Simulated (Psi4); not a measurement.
# Run report: C2H5AlO, single-point calculation

- system: C2H5AlO
- method: PBE0/def2-SVP, RKS, dispersion D4 (Psi4 1.11)

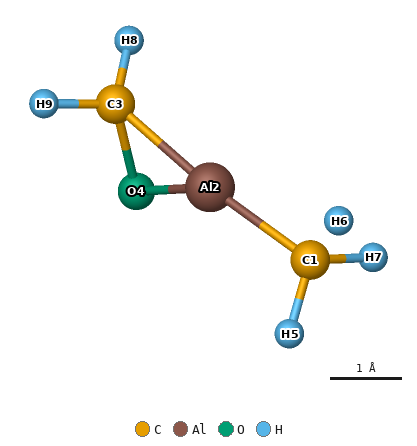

Fig. 1: The input geometry (ball-and-stick view, seen at a tilt; atoms are numbered from 1 in the order of the input). Sticks mark near contacts.

## Input (job.dat)
```
memory 1.6 GB

molecule molecule1 {
  0 1
  C     -0.556249     0.867297    -1.363502
  Al     0.165951    -0.529603    -0.237802
  C      0.793351    -1.733103     1.067298
  O      0.903951    -2.062403    -0.379902
  H      0.154351     1.122097    -2.154102
  H     -0.900200     2.226000    -0.517500
  H     -1.476549     0.523897    -1.844102
  H      0.153151    -2.433403     1.605698
  H      1.767851    -1.650303     1.550798
  symmetry c1
}

set {
  basis def2-SVP
}

E, wfn = energy('pbe0-d4', return_wfn=True)
print_variables()
```

Hardware: 1 thread of Intel Xeon (Granite Rapids), 32 GiB of memory available, shared host.

Launch command:
```bash
psi4 job.dat job.out -n 1
```

## Log
```
Psi4 1.11 release

   => Loading Basis Set <=

    Name: DEF2-SVP
    Role: ORBITAL
    Keyword: BASIS

   => PBE0-D4(BJ,EEQ)ATM: Empirical Dispersion <=

        a1 =       0.400856
        a2 =       5.029288
       alp =      16.000000
        s6 =       1.000000
        s8 =       1.200655
        s9 =       1.000000
        ga =       3.000000
        gc =       2.000000
        wf =       6.000000

         ---------------------------------------------------------
                                   SCF
                              RKS Reference
                        1 Threads,   1525 MiB Core
         ---------------------------------------------------------

  ==> Geometry <==

    Molecular point group: c1
    Full point group: C1

    Geometry (in Angstrom), charge = 0, multiplicity = 1:

       Center              X                  Y                   Z               Mass
    ------------   -----------------  -----------------  -----------------  -----------------
         C           -0.854485887577     1.671018995396    -1.121650776497    12.000000000000
         AL          -0.132285887577     0.274118995396     0.004049223503    26.981538530000
         C            0.495114112423    -0.929381004604     1.309149223503    12.000000000000
         O            0.605714112423    -1.258681004604    -0.138050776497    15.994914619570
         H           -0.143885887577     1.925818995396    -1.912250776497     1.007825032230
         H           -1.198436887577     3.029721995396    -0.275648776497     1.007825032230
         H           -1.774785887577     1.327618995396    -1.602250776497     1.007825032230
         H           -0.145085887577    -1.629681004604     1.847549223503     1.007825032230
         H            1.469614112423    -0.846581004604     1.792649223503     1.007825032230

  Running in c1 symmetry.

  Rotational constants: A =      0.72468  B =      0.11768  C =      0.10532 [cm^-1]
  Rotational constants: A =  21725.38960  B =   3527.92590  C =   3157.44511 [MHz]
  Nuclear repulsion =  143.873077679218937

  Charge       = 0
  Multiplicity = 1
  Electrons    = 38
  Nalpha       = 19
  Nbeta        = 19

  ==> Algorithm <==

  SCF Algorithm Type is DF.
  DIIS enabled.
  MOM disabled.
  Fractional occupation disabled.
  Guess Type is SAD.
  Energy threshold   = 1.00e-06
  Density threshold  = 1.00e-06
  Integral threshold = 1.00e-12

  ==> Primary Basis <==

  Basis Set: DEF2-SVP
    Blend: DEF2-SVP
    Number of shells: 41
    Number of basis functions: 85
    Number of Cartesian functions: 89
    Spherical Harmonics?: true
    Max angular momentum: 2

  ==> DFT Potential <==

   => LibXC <=

    Version 7.1.2

   => Composite Functional: PBE0-D4BJEEQATM <=

    PBE0-d4bjeeqatm Hyb-GGA Exchange-Correlation Functional

    Deriv               =              1
    GGA                 =           TRUE
    Meta                =          FALSE

    Exchange Hybrid     =           TRUE
    MP2 Hybrid          =          FALSE

   => Exchange Functionals <=

    0.7500   Perdew, Burke & Ernzerhof

   => Exact (HF) Exchange <=

    0.2500               HF

   => Correlation Functionals <=

    1.0000   Perdew, Burke & Ernzerhof

   => LibXC Density Thresholds  <==

    XC_HYB_GGA_XC_PBEH:  1.00E-15

   => Molecular Quadrature <=

    Radial Scheme          =       TREUTLER
    Pruning Scheme         =           NONE
    Nuclear Scheme         =       TREUTLER

    Blocking Scheme        =         OCTREE
    BS radius alpha        =              1
    Pruning alpha          =              1
    Radial Points          =             75
    Spherical Points       =            302
    Total Points           =         195629
    Total Blocks           =           1528
    Max Points             =            256
    Max Functions          =             84
    Weights Tolerance      =       1.00E-15

   => Loading Basis Set <=

    Name: (DEF2-SVP AUX)
    Role: JKFIT
    Keyword: DF_BASIS_SCF

  ==> Integral Setup <==

  DFHelper Memory: AOs need 0.026 GiB; user supplied 0.771 GiB.
  SCF_SUBTYPE=INCORE selected. In-core MEM_DF algorithm will be used.
  Using in-core AOs.

  ==> MemDFJK: Density-Fitted J/K Matrices <==

    J tasked:                   Yes
    K tasked:                   Yes
    wK tasked:                   No
    Memory [MiB]:               789
    Algorithm:                 Core
    Schwarz Cutoff:           1E-12
    Mask sparsity (%):       3.6540
    Fitting Condition:        1E-10

   => Auxiliary Basis Set <=

  Basis Set: (DEF2-SVP AUX)
    Blend: DEF2-UNIVERSAL-JKFIT
    Number of shells: 143
    Number of basis functions: 445
    Number of Cartesian functions: 526
    Spherical Harmonics?: true
    Max angular momentum: 4

  Cached 100.0% of DFT collocation blocks in 0.346 [GiB].

  Minimum eigenvalue in the overlap matrix is 8.8601029336E-03.
  Reciprocal condition number of the overlap matrix is 1.7481213545E-03.
    Using symmetric orthogonalization.

  ==> Pre-Iterations <==

  SCF Guess: Superposition of Atomic Densities via on-the-fly atomic UHF (no occupation information).

   -------------------------
    Irrep   Nso     Nmo
   -------------------------
     A         85      85
   -------------------------
    Total      85      85
   -------------------------

  ==> Iterations <==

                           Total Energy        Delta E     RMS |[F,P]|

   @DF-RKS iter SAD:  -395.49124152959496   -3.95491e+02   0.00000e+00
   @DF-RKS iter   1:  -395.79991172576297   -3.08670e-01   1.10732e-02 DIIS/ADIIS
   @DF-RKS iter   2:  -394.57127057229633    1.22864e+00   2.07576e-02 DIIS/ADIIS
   @DF-RKS iter   3:  -396.18575772146062   -1.61449e+00   5.30289e-03 DIIS/ADIIS
   @DF-RKS iter   4:  -396.27996625124774   -9.42085e-02   1.71242e-03 DIIS/ADIIS
   @DF-RKS iter   5:  -396.29057885119278   -1.06126e-02   2.57251e-04 DIIS/ADIIS
   @DF-RKS iter   6:  -396.29083075935989   -2.51908e-04   1.14134e-04 DIIS/ADIIS
   @DF-RKS iter   7:  -396.29088420542894   -5.34461e-05   3.16402e-05 DIIS
   @DF-RKS iter   8:  -396.29088779030815   -3.58488e-06   4.28020e-06 DIIS
   @DF-RKS iter   9:  -396.29088788180076   -9.14926e-08   9.65223e-07 DIIS
  Energy and wave function converged.

  ==> Post-Iterations <==

   Electrons on quadrature grid:
      Ntotal   =   38.0000296196 ; deviation = 2.962e-05

    Orbital Energies [Eh]
    ---------------------

    Doubly Occupied:

       1A    -56.143966     2A    -19.169166     3A    -10.277231
       4A    -10.245486     5A     -4.181092     6A     -2.717616
       7A     -2.712312     8A     -2.709856     9A     -0.967312
      10A     -0.698087    11A     -0.623122    12A     -0.438988
      13A     -0.432662    14A     -0.426606    15A     -0.394955
      16A     -0.371409    17A     -0.331620    18A     -0.270106
      19A     -0.226835

    Virtual:

      20A     -0.040133    21A     -0.014178    22A     -0.007449
      23A      0.059793    24A      0.099256    25A      0.123847
      26A      0.126571    27A      0.157302    28A      0.177542
      29A      0.199422    30A      0.268353    31A      0.353618
      32A      0.363938    33A      0.371172    34A      0.407080
      35A      0.444329    36A      0.460674    37A      0.473531
      38A      0.497309    39A      0.555411    40A      0.569243
      41A      0.588020    42A      0.657555    43A      0.670570
      44A      0.682594    45A      0.700820    46A      0.707257
      47A      0.730064    48A      0.773063    49A      0.794524
      50A      0.846178    51A      0.956707    52A      1.061220
      53A      1.127115    54A      1.219887    55A      1.264511
      56A      1.310170    57A      1.315977    58A      1.419927
      59A      1.448638    60A      1.513127    61A      1.646905
      62A      1.686363    63A      1.699859    64A      1.703055
      65A      1.779168    66A      1.907499    67A      1.908690
      68A      1.914982    69A      1.947626    70A      2.075831
      71A      2.128785    72A      2.145801    73A      2.216574
      74A      2.269807    75A      2.381756    76A      2.451287
      77A      2.759468    78A      2.763668    79A      2.785101
      80A      2.864335    81A      2.873103    82A      2.927010
      83A      3.021303    84A      3.152751    85A      3.335268

    Final Occupation by Irrep:
              A
    DOCC [    19 ]
    NA   [    19 ]
    NB   [    19 ]

  @DF-RKS Final Energy:  -396.29088788180076

   => Energetics <=

    Nuclear Repulsion Energy =            143.8730776792189374
    One-Electron Energy =                -832.3215827215933587
    Two-Electron Energy =                 322.1245174092596812
    DFT Exchange-Correlation Energy =     -29.9624135024290865
    Empirical Dispersion Energy =          -0.0044867462568817
    VV10 Nonlocal Energy =                  0.0000000000000000
    Total Energy =                       -396.2908878818007565

Computation Completed

Properties will be evaluated at   0.000000,   0.000000,   0.000000 [a0]

Properties computed using the SCF density matrix

 Multipole Moments:

 ------------------------------------------------------------------------------------
     Multipole            Electronic (a.u.)      Nuclear  (a.u.)        Total (a.u.)
 ------------------------------------------------------------------------------------

 L = 1.  Multiply by 2.5417464519 to convert [e a0] to [Debye]
 Dipole X            :          1.0311958           -1.5548945           -0.5236986
 Dipole Y            :         -2.2858984            3.3085794            1.0226810
 Dipole Z            :         -0.0143241           -0.1449940           -0.1593181
 Magnitude           :                                                    1.1599651

 ------------------------------------------------------------------------------------

	total time  =          6 seconds =       0.10 minutes

  Variable Map:
  ----------------------------------------------------------------------------
  "CURRENT ENERGY"                                  =>    -396.290887881801
  "CURRENT REFERENCE ENERGY"                        =>    -396.290887881801
  "DD SOLVATION ENERGY"                             =>       0.000000000000
  "DFT FUNCTIONAL TOTAL ENERGY"                     =>    -396.286401135544
  "DFT TOTAL ENERGY"                                =>    -396.290887881801
  "DFT VV10 ENERGY"                                 =>       0.000000000000
  "DFT XC ENERGY"                                   =>     -29.962413502429
  "DISPERSION CORRECTION ENERGY"                    =>      -0.004486746257
  "GRID ELECTRONS ALPHA"                            =>      19.000014809778
  "GRID ELECTRONS BETA"                             =>      19.000014809778
  "GRID ELECTRONS TOTAL"                            =>      38.000029619556
  "NUCLEAR REPULSION ENERGY"                        =>     143.873077679219
  "ONE-ELECTRON ENERGY"                             =>    -832.321582721593
  "PBE0-D4(BJ,EEQ)ATM DISPERSION CORRECTION ENERGY" =>      -0.004486746257
  "PCM POLARIZATION ENERGY"                         =>       0.000000000000
  "PE ENERGY"                                       =>       0.000000000000
  "SCF ITERATION ENERGY"                            =>    -396.290887881801
  "SCF ITERATIONS"                                  =>       9.000000000000
  "SCF TOTAL ENERGY"                                =>    -396.290887881801
  "TWO-ELECTRON ENERGY"                             =>     322.124517409260
  "XC GRID RADIAL POINTS"                           =>      75.000000000000
  "XC GRID SPHERICAL POINTS"                        =>     302.000000000000
  "XC GRID TOTAL POINTS"                            =>  195629.000000000000

  Array Variable Map:
  ----------------------------------------------------------------------------
  "CURRENT DIPOLE"                                  =>      -0.523698643120 ... -0.159318056681 1 by 3
  "SCF DIPOLE"                                      =>      -0.523698643120 ... -0.159318056681 1 by 3
  "SCF TOTAL ENERGIES"                              =>    -395.491241529595 ... -396.290887881801 1 by 10

    Psi4 run time: 0:00:06.54
```

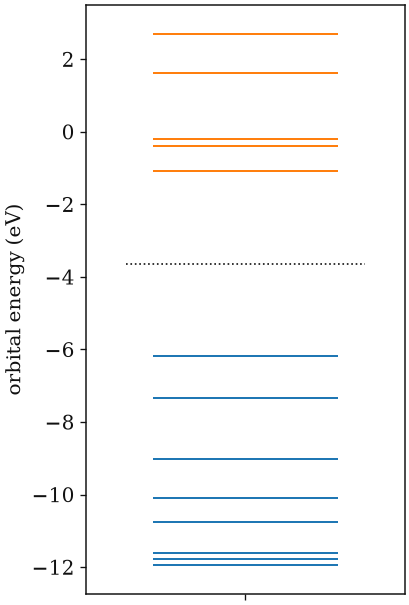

Fig. 2: Orbital energies near the frontier; the dotted line parts filled from empty levels, and levels within 0.02 eV of each other stand side by side. Highest filled −6.17 eV, lowest empty −1.09 eV, 5.08 eV apart.

## Summary

- outcome: converged
- total energy: −396.290888 hartree
- dispersion energy: −0.004487 hartree
- basis functions: 85
- HOMO: −6.17 eV
- LUMO: −1.09 eV
- dipole moment: 2.95 D
- wall time: 8.1 s
- peak memory: 0.59 GiB
